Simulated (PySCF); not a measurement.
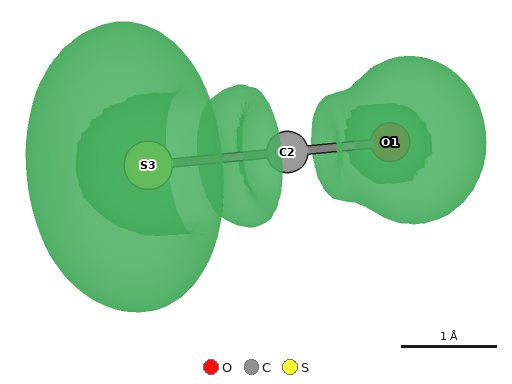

Figure 1: COS (carbonyl sulfide). Isosurface of the ELF at 0.75 (green), seen from one side. Only the valence region is drawn (cores and ρ < 0.01 e/Å³ removed).

Geometry: PBE0-D3(BJ)/def2-SVP.

Theory: DFT single point, gas phase, functional M06-2X (PySCF 2.14.0, density-fitted response routines).

The calculation's input:

```
{"job": {"kind": "sp", "xc": "M06-2X", "basis": "def2-TZVP", "grid": 3}, "charge": 0, "multiplicity": 1}
O     -1.285176     0.115596    -0.012499
C     -0.128888     0.103038    -0.008365
S      1.434642     0.086036    -0.002770
```

Launched as:

```sh
OMP_NUM_THREADS=1 python redox_run.py task.json out
```

Where are the electrons localised?

Answer. The ELF exceeds this value in one region between bonded C–S atoms (shared pairs), one region on O in which the atom's valence shell and bonds are merged and one ring or bowl of non-bonding electrons around S.

Values along some short contacts:
C–O (1.16 Å): the ELF peaks at about 0.85 between the atoms; a multiple bond. C–S (1.56 Å): the ELF peaks at about 0.90 between the atoms (a covalent bond).

The PySCF run behind this (3 atoms in its input) took 2.7 s of wall time on one thread of Arm Neoverse V1, with a peak memory of 0.38 GiB. The host was shared, so the time is rough.
